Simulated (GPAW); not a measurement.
## Work function of Ge(111), 5 bilayers, H below, Br above at several levels

How far do functional and basis move the work function of Ge(111), 5 bilayers, H below, Br above?

Main program and level: GPAW 26.7.0; GPAW, PAW setups; slab in vacuum, relaxation, in the first sound run; inputs show where later runs differ.

## 1. The structure

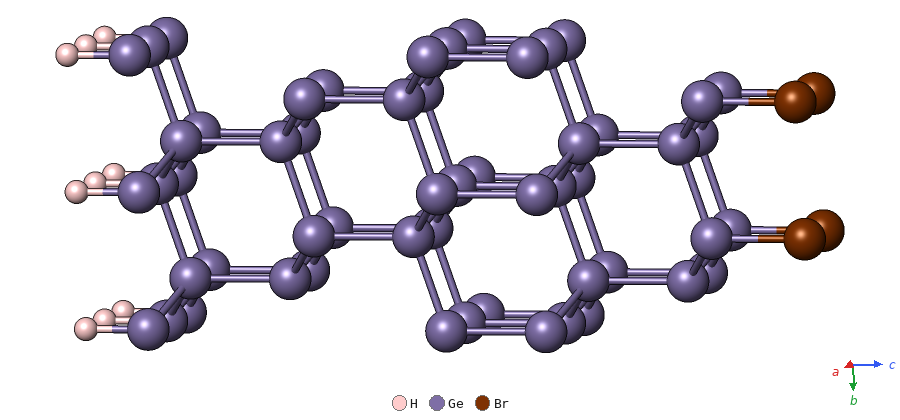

The starting structure, seen from the side, with the c axis across the page (hydrogen pink, germanium purple, bromine brown). 2×2×1 cells are drawn. Some periodic images of atoms are drawn too.

The cell holds 12 atoms: 1 H, 10 Ge and 1 Br. Its edges and angles: a = 4.073 Å, b = 4.073 Å, c = 32.024 Å, α = 90.0°, β = 90.0°, γ = 120.0°. Vacuum lies along c.

## 2. Relaxing the atoms

Forces are removed first; all later runs use this geometry.

File run.py:

```python
import json
import numpy as np
from ase import Atoms
from ase.constraints import FixAtoms
from ase.optimize import BFGS
from gpaw import GPAW, PW

slab = Atoms(
    ['H', 'Ge', 'Ge', 'Ge', 'Ge', 'Ge', 'Ge', 'Ge', 'Ge', 'Ge', 'Ge', 'Br'],
    positions=[
        [0.00000, 0.00000, 7.00000],
        [0.00000, 0.00000, 8.56000],
        [0.00000, 2.35151, 9.39138],
        [0.00000, 2.35151, 11.88554],
        [2.03647, 1.17576, 12.71692],
        [2.03647, 1.17576, 15.21108],
        [0.00000, 0.00000, 16.04246],
        [0.00000, 0.00000, 18.53661],
        [0.00000, 2.35151, 19.36800],
        [0.00000, 2.35151, 21.86215],
        [2.03647, 1.17576, 22.69353],
        [2.03647, 1.17576, 25.02353]],
    cell=[[4.07294, 0.0, 0.0], [-2.03647, 3.52727, 0.0], [0.0, 0.0, 32.02353]],
    pbc=[True, True, False])

slab.calc = GPAW(mode=PW(500), xc='PBE', kpts={'size': (9, 9, 1), 'gamma': True},
                 occupations={'name': 'fermi-dirac', 'width': 0.1}, nbands='200%',
                 convergence={'density': 1e-05}, maxiter=200,
                 poissonsolver={'dipolelayer': 'xy'},
                 symmetry={'tolerance': 1e-3}, txt='slab.txt')
result = {}
slab.set_constraint(FixAtoms([]))
path = []
opt = BFGS(slab, maxstep=0.2)
opt.attach(lambda: path.append((slab.get_potential_energy(), slab.positions.tolist(), slab.get_forces().tolist())))
result['relaxed'] = bool(opt.run(fmax=0.03, steps=40))
result['path'] = path
energy = slab.get_potential_energy()
fermi = slab.calc.get_fermi_level()
v = slab.calc.get_electrostatic_potential().mean((0, 1)) - fermi
n = slab.calc.get_pseudo_density().mean((0, 1))
L = slab.cell[2, 2]
z = np.arange(len(v)) * L / len(v)
low, high = slab.positions[:, 2].min(), slab.positions[:, 2].max()
below, above = np.interp([low - 4.8, high + 4.8], z, v)
slopes = [np.interp(x, z, np.gradient(v, z)) for x in (low - 4.8, high + 4.8)]
eps = np.array([[slab.calc.get_eigenvalues(k, s) for k in range(len(slab.calc.get_ibz_k_points()))]
                for s in range(slab.calc.get_number_of_spins())]) - fermi
top, bottom = eps[eps < 0].max(), eps[eps > 0].min()
dipole = slab.get_dipole_moment()[2]
print(f'energy {energy:.4f} eV, Fermi level {fermi:.4f} eV, dipole {dipole:.5f} e A')
print(f'potential 4.8 A off the faces, from the Fermi level: lower {below:.4f} eV, upper {above:.4f} eV')
print(f'slope of the potential there: lower {slopes[0]:.5f}, upper {slopes[1]:.5f} eV/A')
print(f'nearest levels on the mesh: {top:.4f} and {bottom:.4f} eV')
print('magnetic moment', round(slab.get_magnetic_moment(), 3))
result.update(energy=energy, fermi=fermi, dipole=dipole, below=below, above=above, slopes=slopes, edges=[top, bottom],
              z=z.tolist(), v=v.tolist(), n=n.tolist(), positions=slab.positions.tolist(),
              forces=slab.get_forces(apply_constraint=False).tolist(), moments=slab.get_magnetic_moments().tolist())
json.dump(result, open('result.json', 'w'))
```

Command:

```
$ OMP_NUM_THREADS=1 OPENBLAS_NUM_THREADS=1 python run.py
```

Output:

```text
Step          Energy          fmax
BFGS:    0      -50.604991        0.442457
BFGS:    1      -50.609380        0.260865
BFGS:    2      -50.612568        0.127138
BFGS:    3      -50.613101        0.130672
BFGS:    4      -50.614453        0.080359
BFGS:    5      -50.614856        0.046569
BFGS:    6      -50.615074        0.038975
BFGS:    7      -50.615211        0.043244
BFGS:    8      -50.615355        0.033770
BFGS:    9      -50.615440        0.030076
BFGS:   10      -50.615491        0.018555
energy -50.6088 eV, Fermi level 1.0006 eV, dipole -0.08241 e A
potential 4.8 A off the faces, from the Fermi level: lower 4.2730 eV, upper 5.4402 eV
slope of the potential there: lower -0.00053, upper 0.00056 eV/A
nearest levels on the mesh: -0.0181 and 0.0817 eV
magnetic moment 0.0
```

Run time: 51 min. Hardware: 1 thread of Arm Neoverse N1, shared host; peak memory 0.48 GiB.

The steps of the relaxation:

| step | energy less that of the first step (eV) | largest force (eV/Å) |
| --- | --- | --- |
| 1 | 0.0000 | 0.4425 |
| 2 | -0.0045 | 0.2609 |
| 3 | -0.0078 | 0.1271 |
| 4 | -0.0083 | 0.1307 |
| 5 | -0.0098 | 0.0804 |
| 6 | -0.0102 | 0.0466 |
| 7 | -0.0104 | 0.0390 |
| 8 | -0.0106 | 0.0432 |
| 9 | -0.0107 | 0.0338 |
| 10 | -0.0108 | 0.0301 |
| 11 | -0.0108 | 0.0186 |

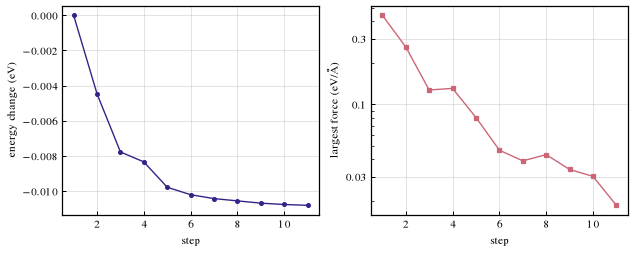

Energy and largest force along the relaxation.

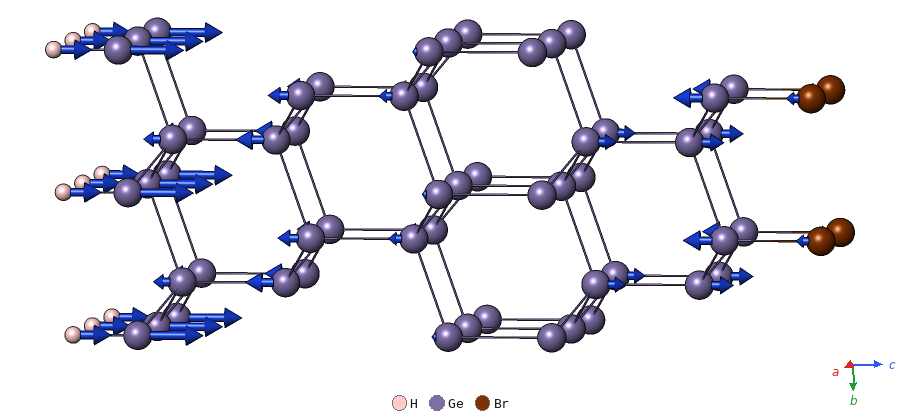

Displacements in the relaxation, exaggerated; the longest in the cell stands for 0.03 Å. 2×2×1 cells are drawn. Some periodic images of atoms are drawn too.

The atoms that moved most (Å):

| atom | dx | dy | dz | length |
| --- | --- | --- | --- | --- |
| Ge2 | 0.000 | 0.000 | 0.032 | 0.032 |
| H1 | 0.000 | 0.000 | 0.019 | 0.019 |
| Ge11 | 0.000 | 0.000 | -0.018 | 0.018 |
| Ge4 | 0.000 | 0.000 | -0.017 | 0.017 |
| Ge10 | 0.000 | 0.000 | 0.013 | 0.013 |
| Ge5 | 0.000 | 0.000 | -0.012 | 0.012 |
| Ge9 | 0.000 | 0.000 | 0.011 | 0.011 |
| Ge3 | 0.000 | 0.000 | -0.010 | 0.010 |

This step gave:

```
dipole along the normal                    : -0.08241 e·Å
levels nearest the Fermi level on the mesh : -0.01807, 0.08174 eV from the Fermi level
upper work function                        : 5.440 eV
lower work function                        : 4.273 eV
```

The electrostatic potential energy of an electron (without an applied field's), less the Fermi level, planar mean oscillates, so the rows of the table below give means over windows of 3.34 Å about each position, cut where the curve ends. Its maxima inside the range that stand out by 2 % of the span (Å: eV): 9.0: -12.5, 10.6: 1.97, 12.3: -11.8, 13.9: 2.03, 15.6: -11.8, 17.3: 2.02, 19.0: -11.7, 20.6: 1.99, 22.3: -12.4, 23.9: 2.74, 31.5: 5.44. Its minima: 8.8: -12.9, 9.2: -12.9, 11.9: -12.4, 12.6: -12.5, 15.3: -12.5, 15.9: -12.5, 18.7: -12.4, 19.3: -12.5, 22.0: -12.8, 22.5: -12.8, 25.0: -8.48.

The electrostatic potential energy of an electron (without an applied field's), less the Fermi level, planar mean by z; means over each step:

| z (Å) | electrostatic potential energy of an electron (without an applied field's), less the Fermi level, planar mean (eV) |
| --- | --- |
| 1.67 | 4.31 |
| 5.01 | 4.17 |
| 8.35 | -5.06 |
| 11.69 | -5.44 |
| 15.03 | -5.43 |
| 18.37 | -5.42 |
| 21.71 | -5.46 |
| 25.05 | 0.158 |
| 28.39 | 5.43 |
| 31.73 | 5.41 |

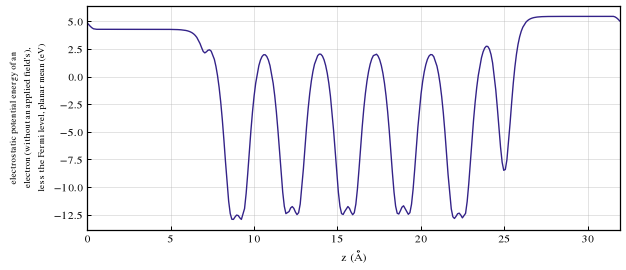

Electrostatic potential energy of an electron (without an applied field's), less the Fermi level, planar mean, plotted against z.

The pseudo valence density, planar mean oscillates, so the rows of the table below give means over windows of 2 Å about each position, cut where the curve ends. Its first 14 maxima inside the range that stand out by 2 % of the span (Å: e/Å³): 8.2: 0.203, 9.0: 0.353, 9.7: 0.200, 11.4: 0.206, 12.2: 0.339, 13.2: 0.206, 14.7: 0.198, 15.6: 0.361, 16.4: 0.198, 18.1: 0.206, 18.9: 0.339, 19.8: 0.206, 21.3: 0.199, 22.3: 0.357. Its first 14 minima: 8.6: 0.111, 9.5: 0.128, 10.7: 0.0964, 11.8: 0.0969, 12.8: 0.0981, 13.9: 0.0945, 15.1: 0.117, 16.0: 0.112, 17.3: 0.0948, 18.5: 0.0960, 19.4: 0.0965, 20.6: 0.0951, 21.7: 0.123, 22.7: 0.109.

Table of pseudo valence density, planar mean by z; means over each step:

| z (Å) | pseudo valence density, planar mean (e/Å³) |
| --- | --- |
| 2 | 0 |
| 4 | 5.7e-5 |
| 6 | 0.0195 |
| 8 | 0.156 |
| 10 | 0.158 |
| 12 | 0.190 |
| 14 | 0.145 |
| 16 | 0.188 |
| 18 | 0.161 |
| 20 | 0.152 |
| 22 | 0.191 |
| 24 | 0.186 |
| 26 | 0.125 |
| 28 | 5.0e-4 |
| 30 | 7.4e-7 |

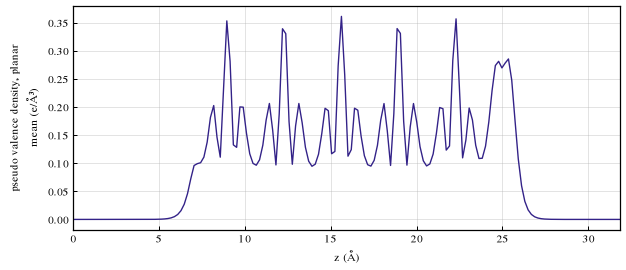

Pseudo valence density, planar mean, plotted against z.

The relaxation lowered the energy of the cell by 0.0108 eV (energies extrapolated to zero smearing; the optimiser's log prints free energies). The largest force left on a free atom is 0.019 eV/Å.

## 3. The slab's potential

With the geometry fixed, the planar mean of the potential gives the vacuum level on each side.

This step: GPAW, PAW setups; slab in vacuum (GPAW 26.7.0).

Changes to run.py since step 2:

```diff
@@ -3,4 +3,2 @@
 from ase import Atoms
-from ase.constraints import FixAtoms
-from ase.optimize import BFGS
 from gpaw import GPAW, PW
@@ -10,14 +8,14 @@
     positions=[
-        [0.00000, 0.00000, 7.00000],
-        [0.00000, 0.00000, 8.56000],
-        [0.00000, 2.35151, 9.39138],
-        [0.00000, 2.35151, 11.88554],
-        [2.03647, 1.17576, 12.71692],
-        [2.03647, 1.17576, 15.21108],
-        [0.00000, 0.00000, 16.04246],
-        [0.00000, 0.00000, 18.53661],
-        [0.00000, 2.35151, 19.36800],
-        [0.00000, 2.35151, 21.86215],
-        [2.03647, 1.17576, 22.69353],
-        [2.03647, 1.17576, 25.02353]],
+        [-0.00000, -0.00000, 7.01863],
+        [0.00000, -0.00000, 8.59175],
+        [0.00000, 2.35151, 9.38121],
+        [0.00000, 2.35151, 11.86852],
+        [2.03647, 1.17576, 12.70444],
+        [2.03647, 1.17576, 15.20296],
+        [-0.00000, 0.00000, 16.03967],
+        [0.00000, -0.00000, 18.53799],
+        [0.00000, 2.35151, 19.37874],
+        [0.00000, 2.35151, 21.87558],
+        [2.03647, 1.17576, 22.67600],
+        [2.03647, 1.17576, 25.01565]],
     cell=[[4.07294, 0.0, 0.0], [-2.03647, 3.52727, 0.0], [0.0, 0.0, 32.02353]],
@@ -31,8 +29,2 @@
 result = {}
-slab.set_constraint(FixAtoms([]))
-path = []
-opt = BFGS(slab, maxstep=0.2)
-opt.attach(lambda: path.append((slab.get_potential_energy(), slab.positions.tolist(), slab.get_forces().tolist())))
-result['relaxed'] = bool(opt.run(fmax=0.03, steps=40))
-result['path'] = path
 energy = slab.get_potential_energy()
```

Output:

```text
energy -50.6088 eV, Fermi level 1.0006 eV, dipole -0.08250 e A
potential 4.8 A off the faces, from the Fermi level: lower 4.2731 eV, upper 5.4402 eV
slope of the potential there: lower -0.00053, upper 0.00055 eV/A
nearest levels on the mesh: -0.0181 and 0.0817 eV
magnetic moment 0.0
```

Elapsed: 9.6 min, on 1 thread; peak memory 0.46 GiB.

This step gave:

| Property | Result |
| --- | --- |
| dipole along the normal | -0.08250 e·Å |
| levels nearest the Fermi level on the mesh | -0.01805, 0.08173 eV from the Fermi level |

The electrostatic potential energy of an electron (without an applied field's), less the Fermi level, planar mean oscillates, so the rows of the table below give means over windows of 3.34 Å about each position, cut where the curve ends. Its maxima inside the range that stand out by 2 % of the span (Å: eV): 9.0: -12.5, 10.6: 1.97, 12.3: -11.8, 13.9: 2.03, 15.6: -11.8, 17.3: 2.02, 19.0: -11.7, 20.6: 1.99, 22.3: -12.4, 23.9: 2.74, 31.5: 5.44. Its minima: 8.8: -12.9, 9.2: -12.9, 11.9: -12.4, 12.6: -12.5, 15.3: -12.5, 15.9: -12.5, 18.7: -12.4, 19.3: -12.5, 22.0: -12.8, 22.5: -12.8, 25.0: -8.48.

Table of electrostatic potential energy of an electron (without an applied field's), less the Fermi level, planar mean by z; means over each step:

| z (Å) | electrostatic potential energy of an electron (without an applied field's), less the Fermi level, planar mean (eV) |
| --- | --- |
| 1.67 | 4.31 |
| 5.01 | 4.17 |
| 8.35 | -5.06 |
| 11.69 | -5.44 |
| 15.03 | -5.43 |
| 18.37 | -5.42 |
| 21.71 | -5.46 |
| 25.05 | 0.159 |
| 28.39 | 5.43 |
| 31.73 | 5.41 |

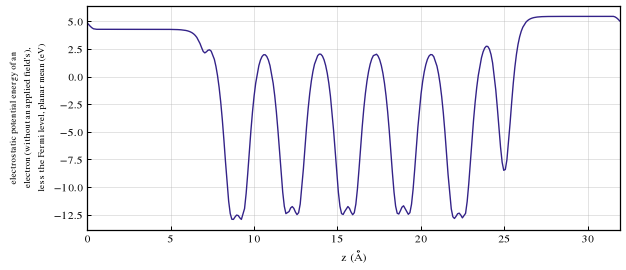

Electrostatic potential energy of an electron (without an applied field's), less the Fermi level, planar mean, plotted against z.

The pseudo valence density, planar mean oscillates, so the rows of the table below give means over windows of 2.5 Å about each position, cut where the curve ends. Its first 14 maxima inside the range that stand out by 2 % of the span (Å: e/Å³): 8.2: 0.203, 9.0: 0.353, 9.7: 0.200, 11.4: 0.206, 12.2: 0.339, 13.2: 0.206, 14.7: 0.198, 15.6: 0.361, 16.4: 0.198, 18.1: 0.206, 18.9: 0.339, 19.8: 0.206, 21.3: 0.199, 22.3: 0.357. Its first 14 minima: 8.6: 0.111, 9.5: 0.128, 10.7: 0.0964, 11.8: 0.0969, 12.8: 0.0981, 13.9: 0.0945, 15.1: 0.117, 16.0: 0.112, 17.3: 0.0948, 18.5: 0.0960, 19.4: 0.0965, 20.6: 0.0951, 21.7: 0.123, 22.7: 0.109.

Table of pseudo valence density, planar mean by z; means over each step:

| z (Å) | pseudo valence density, planar mean (e/Å³) |
| --- | --- |
| 2.5 | 1.3e-6 |
| 5.0 | 0.00192 |
| 7.5 | 0.110 |
| 10.0 | 0.170 |
| 12.5 | 0.184 |
| 15.0 | 0.170 |
| 17.5 | 0.147 |
| 20.0 | 0.167 |
| 22.5 | 0.183 |
| 25.0 | 0.199 |
| 27.5 | 0.00497 |
| 30.0 | 1.3e-6 |

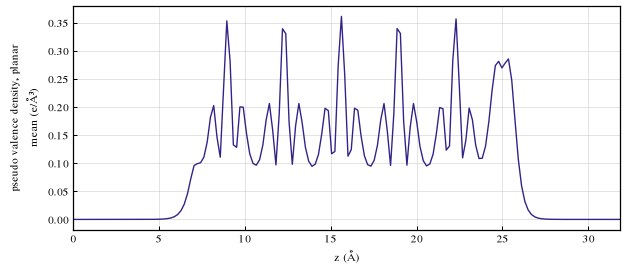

Pseudo valence density, planar mean against z.

The potential is flat to 5.5e-4 eV/Å where it is read, so the vacuum is wide enough.

## 4. Self-consistent run: xc = "vdW-DF2"

The same geometry under vdW-DF2, to see how far the functional moves the levels against the vacuum (the van der Waals functionals take revPBE setups).

Changes to run.py since step 3:

```diff
@@ -23,3 +23,3 @@
 
-slab.calc = GPAW(mode=PW(500), xc='PBE', kpts={'size': (9, 9, 1), 'gamma': True},
+slab.calc = GPAW(mode=PW(500), xc='vdW-DF2', kpts={'size': (9, 9, 1), 'gamma': True},
                  occupations={'name': 'fermi-dirac', 'width': 0.1}, nbands='200%',
```

Output:

```text
energy -739.9027 eV, Fermi level 0.7956 eV, dipole -0.06824 e A
potential 4.8 A off the faces, from the Fermi level: lower 4.8636 eV, upper 5.8525 eV
slope of the potential there: lower -0.00525, upper 0.00305 eV/A
nearest levels on the mesh: -0.0361 and 0.0469 eV
magnetic moment 0.0
```

The job ended after 27 min (1 thread; peak memory 0.93 GiB).

Numbers from this step:

```
dipole along the normal                    : -0.06824 e·Å
levels nearest the Fermi level on the mesh : -0.03609, 0.04690 eV from the Fermi level
upper work function                        : 5.853 eV
lower work function                        : 4.864 eV
```

The electrostatic potential energy of an electron (without an applied field's), less the Fermi level, planar mean oscillates, so the rows of the table below give means over windows of 3.34 Å about each position, cut where the curve ends. Its maxima inside the range that stand out by 2 % of the span (Å: eV): 9.0: -12.4, 10.6: 1.85, 12.3: -11.7, 13.9: 1.91, 15.6: -11.7, 17.3: 1.89, 19.0: -11.6, 20.6: 1.85, 22.3: -12.3, 23.9: 2.72. Its minima: 8.8: -12.8, 9.2: -12.8, 11.9: -12.4, 12.6: -12.4, 15.3: -12.4, 15.9: -12.5, 18.7: -12.4, 19.3: -12.4, 22.0: -12.8, 22.5: -12.7, 25.0: -8.30.

The electrostatic potential energy of an electron (without an applied field's), less the Fermi level, planar mean by z; means over each step:

| z (Å) | electrostatic potential energy of an electron (without an applied field's), less the Fermi level, planar mean (eV) |
| --- | --- |
| 1.67 | 4.89 |
| 5.01 | 4.72 |
| 8.35 | -4.92 |
| 11.69 | -5.47 |
| 15.03 | -5.46 |
| 18.37 | -5.46 |
| 21.71 | -5.50 |
| 25.05 | 0.327 |
| 28.39 | 5.83 |
| 31.73 | 5.83 |

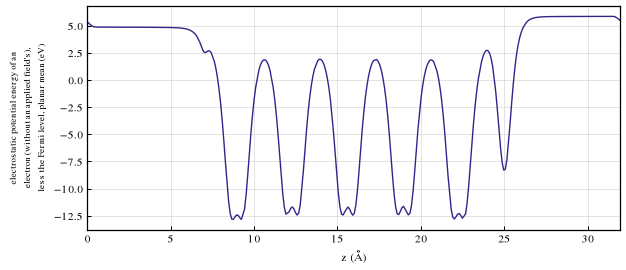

Electrostatic potential energy of an electron (without an applied field's), less the Fermi level, planar mean against z.

The pseudo valence density, planar mean oscillates, so the rows of the table below give means over windows of 2 Å about each position, cut where the curve ends. Its first 14 maxima inside the range that stand out by 2 % of the span (Å: e/Å³): 8.2: 0.200, 9.0: 0.355, 9.7: 0.200, 11.4: 0.206, 12.2: 0.341, 13.2: 0.206, 14.7: 0.198, 15.6: 0.363, 16.4: 0.198, 18.1: 0.206, 18.9: 0.341, 19.8: 0.206, 21.3: 0.199, 22.3: 0.359. Its first 14 minima: 8.6: 0.111, 9.5: 0.129, 10.7: 0.0942, 11.8: 0.0976, 12.8: 0.0988, 13.9: 0.0924, 15.1: 0.117, 16.0: 0.114, 17.3: 0.0927, 18.5: 0.0967, 19.4: 0.0973, 20.6: 0.0929, 21.7: 0.124, 22.7: 0.110.

The pseudo valence density, planar mean by z; means over each step:

| z (Å) | pseudo valence density, planar mean (e/Å³) |
| --- | --- |
| 2 | 1.3e-5 |
| 4 | 8.0e-5 |
| 6 | 0.0204 |
| 8 | 0.155 |
| 10 | 0.157 |
| 12 | 0.190 |
| 14 | 0.144 |
| 16 | 0.189 |
| 18 | 0.161 |
| 20 | 0.152 |
| 22 | 0.192 |
| 24 | 0.185 |
| 26 | 0.125 |
| 28 | 5.9e-4 |
| 30 | 6.4e-6 |

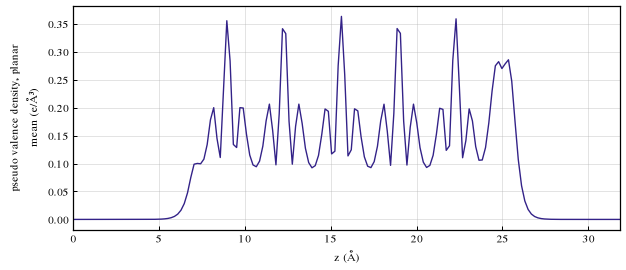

Pseudo valence density, planar mean against z.

Force by atom:

| atom | x (eV/Å) | y (eV/Å) | z (eV/Å) | size |
| --- | --- | --- | --- | --- |
| H1 | 0.000 | 0.000 | -0.122 | 0.122 |
| Ge2 | 0.000 | 0.000 | -0.257 | 0.257 |
| Ge3 | 0.000 | 0.000 | -0.095 | 0.095 |
| Ge4 | 0.000 | 0.000 | 0.007 | 0.007 |
| Ge5 | 0.000 | 0.000 | 0.011 | 0.011 |
| Ge6 | 0.000 | 0.000 | -0.014 | 0.014 |
| Ge7 | 0.000 | 0.000 | 0.003 | 0.003 |
| Ge8 | 0.000 | 0.000 | -0.021 | 0.021 |
| Ge9 | 0.000 | 0.000 | -0.011 | 0.011 |
| Ge10 | 0.000 | 0.000 | 0.035 | 0.035 |
| Ge11 | 0.000 | 0.000 | -0.235 | 0.235 |
| Br12 | 0.000 | 0.000 | 0.698 | 0.698 |

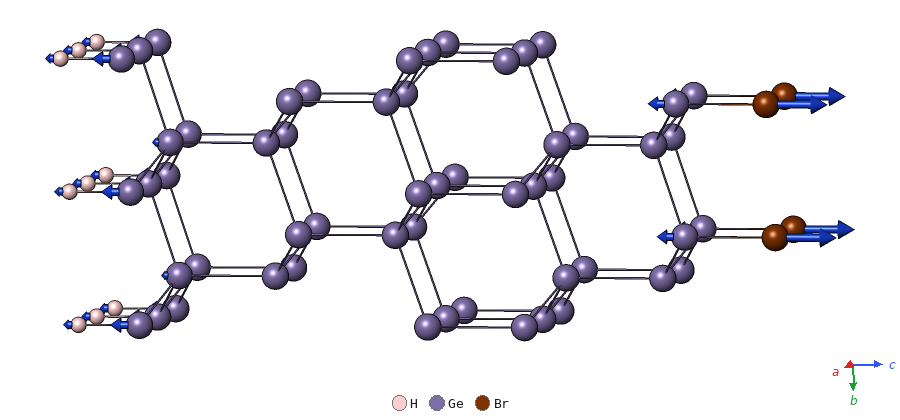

Force as arrows, the longest 0.698 eV/Å. 2×2×1 cells are drawn. Some periodic images of atoms are drawn too.

The upper face's work function is 5.853 eV, against 5.440 eV in the first plane-wave PBE run at this geometry.

(Continued in part 2 of 2.)

[Logs are printed without paths, hosts, clocks, repeated set-up lines and the standing remarks that a program may print on its own settings, such as how far it seeks lower states.]

[Hosts, paths, dates, database ids (printed as entryN), source tags and the programs' standing remarks are cut or masked in the printed files.]
